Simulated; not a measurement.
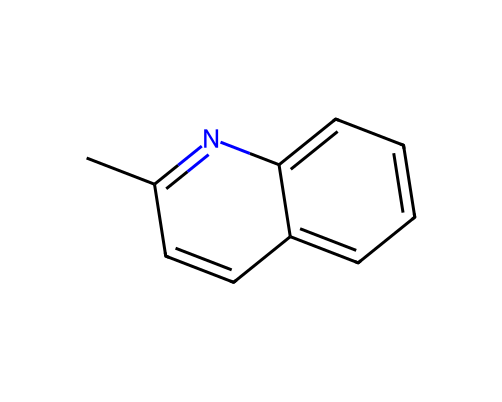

Structural formula above. The geometry was computed by an optimisation with PBE-D4/def2-SVP. No frequency run is at hand to confirm it as a minimum.

What does the molecule look like in three dimensions?

The molecule is C10H9N. SMILES: `Cc1ccc2ccccc2n1`. Independent rings (smallest set): 2 of 6 members, 2 of them aromatic. This geometry has Cs symmetry. Coordination: 1 C tetrahedral; 9 C trigonal planar; 1 N bent.

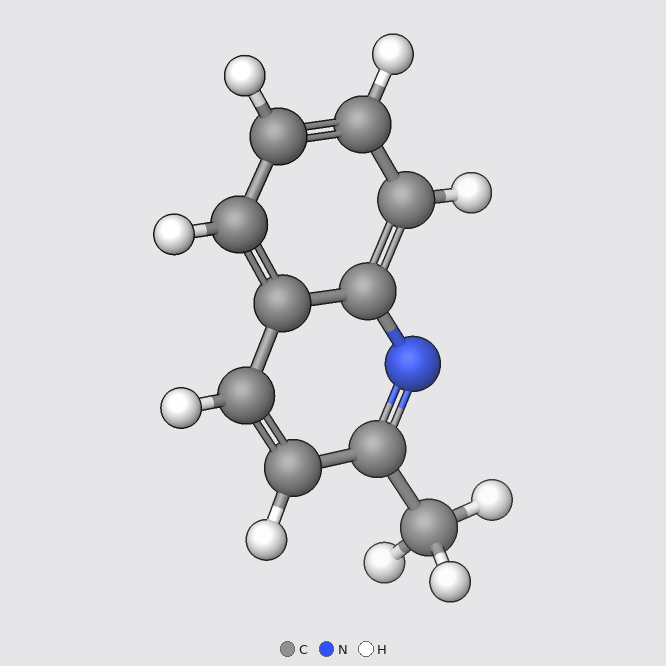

The calculation behind this (20 atoms in its input) took 7.5 s on one NVIDIA H100 GPU, with 4 threads of AMD EPYC 7R13. The host and GPU were shared, so the time is rough. The program was a development build.
